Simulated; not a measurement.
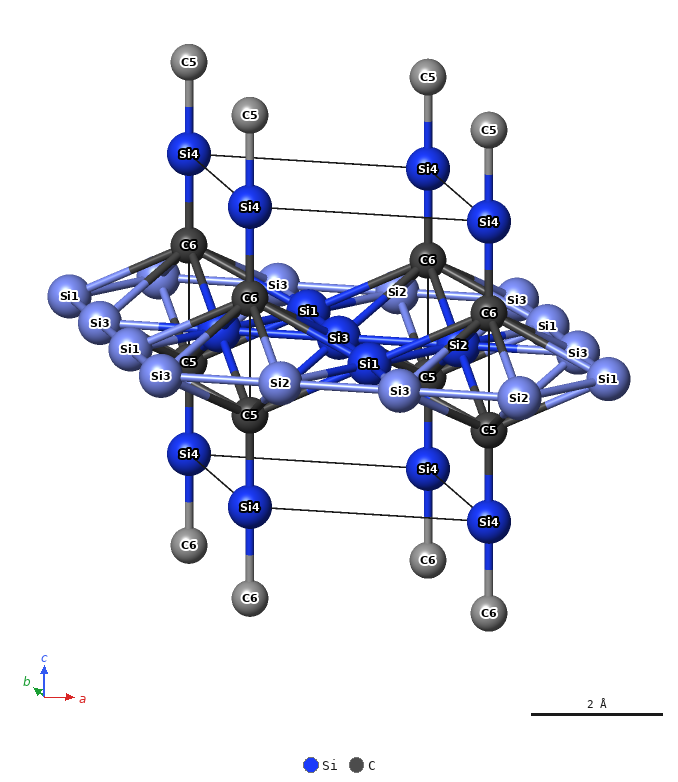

Figure 1. The structure as given in the input (ball-and-stick view of the cell of the calculation, seen slightly off an axis; neighbours outside the cell are drawn fainter; atoms are numbered from 1 in the order of the input). An atom can appear more than once, as a periodic image.

# Run report: Si2C, single-point calculation

- system: Si2C (P6/mmm, 6 atoms in the cell)
- method: DFT, PBE, plane waves, PAW, no spin polarisation

The structure was made by a generator, so it may or may not be a known phase. Some settings of this run were made unusual or wrong on purpose. Figures and captions count atoms from 1; the log counts them from 0 in places.

**The input**
```yaml
crystal:
  lattice:
    - [3.80305068, 0.0, 0.0]
    - [-1.90152534, 3.2935385, 0.0]
    - [0.0, 0.0, 4.71027621]
  atoms:
    - { symbol: Si, position: [0.5, 0.0, 0.5] }
    - { symbol: Si, position: [0.0, 0.5, 0.5] }
    - { symbol: Si, position: [0.5, 0.5, 0.5] }
    - { symbol: Si, position: [0.0, 0.0, 0.0] }
    - { symbol: C, position: [0.0, 0.0, 0.3050884582] }
    - { symbol: C, position: [0.0, 0.0, 0.6949115418] }
basis:
  ecutwfc: 420
kpoints:
  mp_grid: { grid: [12, 12, 6] }
hamiltonian:
  xc: pbe
scf:
  occupations: { method: gaussian, width: 0.1 }
  max_iter: 60
output:
  forces: true
  eigenvalues: true
  stress: true
```

Hardware: 1 thread of AMD EPYC (Zen 3), 24 GiB of memory available, shared host.

Command:
```bash
dft run input.yaml --threads 1 --pin off --max-ram 2560MiB --backend cpu --events-out ev --progress --plain --runs-dir out
```

**Log**
```
Engine: dft, x86_64-unknown-linux-gnu
Pseudopotentials: kind: paw
Pseudopotential: Si, paw, valence charge 4, recommended cutoff 420 eV (normal), Si.paw
Pseudopotential: C, paw, valence charge 4, recommended cutoff 420 eV (normal), C.paw
Functional definition: PBE
  parameter kappa = 0.804
  parameter beta = 0.06672455060314922
  exchange = pbe_x(kappa = kappa, mu = beta*pi^2/3)
  correlation = pbe_c(beta = beta)
Crystal: 6 atoms, lattice volume = 58.999 Å³
Basis set: ecut = 420 eV, 1143 PW (Γ), exchange–correlation on 54×54×64 points (8 copies of the dense FFT grid, shifted against one another)
Bands: 18, of which v1, the nominal top of the filled ones, is band 12 counted from 1 (11 counted from 0)
Symmetry: 24 space group operations
Space group: P6/mmm (ITA 191), of the structure as read, at distance tolerance 3.9e-5 Å
k-points: 76 of 864
Non-local potential: Si, projectors of the file, l = 0: 2, l = 1: 2, l = 2: 2
Non-local potential: C, projectors of the file, l = 0: 2, l = 1: 2, l = 2: 1
PAW form: soft (Blöchl's): semilocal exchange-correlation on the pseudo side does not see the compensation charge
PAW one-centre angular grid: Si, 110 points (default); XC on 64 Gauss nodes
PAW one-centre angular grid: C, 110 points (default); XC on 64 Gauss nodes
Initial density: superposition of atomic densities (neutral atoms: chi_scale 0, normalization atom), corrected by the library's trained network
Initial wavefunctions: pseudopotential atomic-orbital guess
Functional: x = pbe(κ = 0.804, μ = 0.2195149727645171), c = pbe(β = 0.06672455060314922)
SCF iter   1: F=—  HF=-3017.813663 eV  |F-HF|=—  |Δ(HF+E_count)|=         —  Δρ=3.05e-2  dr2=8.11e-1  ethr=1.77e-3  ⟨swp⟩=6.5  Hψ=9044  notcnv=0
preconditioner: auto → Kerker (q_TF=auto, 2.348 Å⁻¹)  [metal: Δε(μ)=0.028 eV  Ē_g=11.123 eV  σ=0.100 eV  W_gap=0.16  n_scr=20 (ndim 8)  ℏωp=23.7 eV  f_vac=0.000  D(μ)=2.79/eV (n_scr^D=22)]
SCF iter   2: F=—  HF=-3017.657541 eV  |F-HF|=—  |Δ(HF+E_count)|=   1.56e-1  Δρ=1.46e-2  dr2=1.84e-1  ethr=1.77e-3  ⟨swp⟩=2.3  Hψ=2452  notcnv=0  defer=67
SCF iter   3: F=—  HF=-3017.621265 eV  |F-HF|=—  |Δ(HF+E_count)|=   3.63e-2  Δρ=3.23e-3  dr2=1.04e-2  ethr=7.66e-4  ⟨swp⟩=2.7  Hψ=2173  notcnv=0  defer=76
SCF iter   4: F=—  HF=-3017.619896 eV  |F-HF|=—  |Δ(HF+E_count)|=   1.37e-3  Δρ=1.02e-3  dr2=1.11e-3  ethr=4.34e-5  ⟨swp⟩=2.1  Hψ=1768  notcnv=0  defer=78
SCF iter   5: F=—  HF=-3017.619770 eV  |F-HF|=—  |Δ(HF+E_count)|=   1.26e-4  Δρ=2.32e-4  dr2=3.07e-5  ethr=4.61e-6  ⟨swp⟩=2.5  Hψ=2061  notcnv=0  defer=78
SCF iter   6: F=—  HF=-3017.619637 eV  |F-HF|=—  |Δ(HF+E_count)|=   1.33e-4  Δρ=3.04e-5  dr2=5.32e-7  ethr=1.28e-7  ⟨swp⟩=2.2  Hψ=2103  notcnv=0  defer=83
SCF iter   7: F=-3017.619637 eV  HF=-3017.619637 eV  |F-HF|=5.95e-9  |Δ(HF+E_count)|=   9.43e-8  Δρ=7.49e-6  dr2=2.89e-8  ethr=4.17e-10  ⟨swp⟩=10.4  Hψ=8002  notcnv=0
SCF 1 converged in 7 iterations: F = -3017.619637 eV  dr2 = 2.89e-8
  greatest PAW one-centre occupation: 0.793 electrons in one spin orbital (limit 2), on the Si atom at site 3 (counted from 0), in its partial waves of l = 0
```

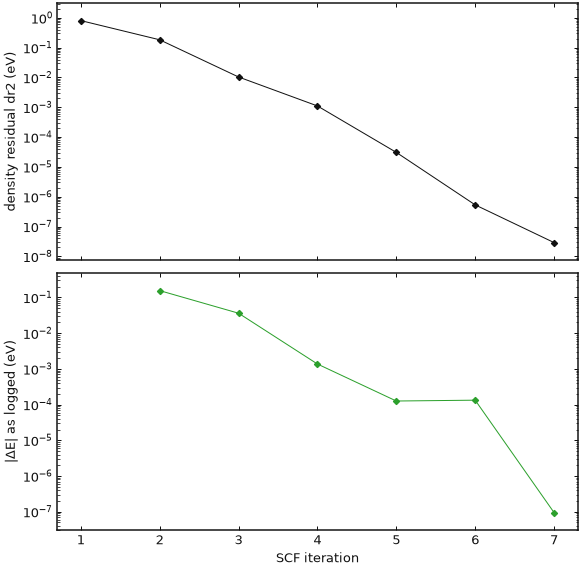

Figure 2. Convergence of the self-consistent field: density residual dr2 and size of the energy change against the SCF iteration. The residual falls at every step.

```
SCF converged after 7 iterations
Free energy (F): -3017.619637 eV
Harris-Foulkes:  -3017.619637 eV  (|F-HF|=5.95e-9)
Internal energy: -3017.602652 eV  (E = F + TS)
E sigma→0 (E₀):  -3017.611145 eV
Entropy (-TS):   -0.016985 eV (-2.831 meV/atom)
Fermi energy:    13.555445 eV
--- Per-component energies (eV) ---
  E_band       = 115.338261
  E_kinetic    = 417.917396
  E_local      = -466.391792  (includes V_loc(G=0)·N_el)
  E_nonlocal   = 185.657046
  E_hartree    = 172.910421
  E_xc         = -344.543159
  E_vxc        = -341.426173  (∫ρ·V_xc dr)
  E_paw        = -2253.548974  (= ΣΔE_a)
  E_vpaw       = -26.240133  (= ΣTr[D̂ρ^β])
  E_aug_tail   = 0.000044  (compensation charges beyond the density's cutoff)
  E_ewald      = -729.603634
  E_smearing   = -0.016985  (= −TS)
  E_closure    = -0.000000  (closes the sum)
  Σ components = -3017.619637   (vs F -3017.619637, Δ=0.00e0)
--- Forces (eV/Å), atoms counted from 1 ---
  atom   1  Si     0.00000000    -0.00000000     0.00000000
  atom   2  Si     0.00000000     0.00000000     0.00000000
  atom   3  Si     0.00000000     0.00000000     0.00000000
  atom   4  Si     0.00000000     0.00000000     0.00000000
  atom   5  C      0.00000000    -0.00000000    14.09301341
  atom   6  C      0.00000000    -0.00000000   -14.09301341
  max |Σ_I F_I| component: 4.63e-18 eV/Å
--- Stress (GPa, compression-positive) ---
      139.951610       0.000000       0.000000
        0.000000     139.951610       0.000000
        0.000000       0.000000     203.075920
  P = ⅓ Tr σ = 160.9930 GPa (1609.930 kbar)
--- Band table (eV; the first three rows and the last of 76) ---
  k-point 0: bands = ["-7.2606", "-0.5200", "0.9403", "3.4673", "3.4673", "3.8823", "4.4033", "9.0905", "9.0905", "9.6855", "9.9429", "9.9429", "13.2927", "14.6625", "14.6625", "16.1207", "16.2232", "17.4110"]
  k-point 1: bands = ["-7.2054", "-1.2643", "1.8195", "3.5107", "3.5107", "4.0043", "4.4091", "8.8116", "8.8116", "9.4276", "9.9865", "9.9865", "12.8467", "15.3009", "15.3009", "15.9792", "16.5615", "16.9260"]
  k-point 2: bands = ["-7.0855", "-2.0986", "2.8083", "3.6033", "3.6033", "4.4207", "4.5040", "8.3309", "8.3309", "8.8359", "10.0787", "10.0787", "11.8958", "15.7233", "16.2239", "16.2239", "16.8526", "16.8526"]
  k-point 75: bands = ["-4.7951", "-1.5093", "-1.5093", "-1.4755", "4.8346", "5.0953", "5.0953", "7.2988", "7.2988", "11.1420", "13.8583", "14.5369", "14.5369", "16.1377", "16.1377", "16.3192", "16.3192", "17.0858"]
```

**Outcome**

```json
{"quantity": "outcome", "value": "converged"}
{"quantity": "space group (tolerance 0.01 Å)", "value": "P6/mmm (191)"}
{"quantity": "electrons treated", "value": "24"}
{"quantity": "free energy", "value": "−3017.6196 eV"}
{"quantity": "Fermi energy", "value": "13.555 eV"}
{"quantity": "gap on the k-point mesh", "value": "none (metallic)"}
{"quantity": "pressure", "value": "160.99 GPa"}
{"quantity": "largest force (length of the vector)", "value": "14.093 eV/Å"}
{"quantity": "wall time", "value": "3.7 s"}
{"quantity": "peak memory", "value": "0.37 GiB"}
```

**Diagnosis**

The input was spoiled on purpose: a lattice far too small (`crystal.lattice`). The atoms are squeezed together and the pressure is enormous. The run converged all the same; its numbers are those of the faulty input and shouldn't be used.
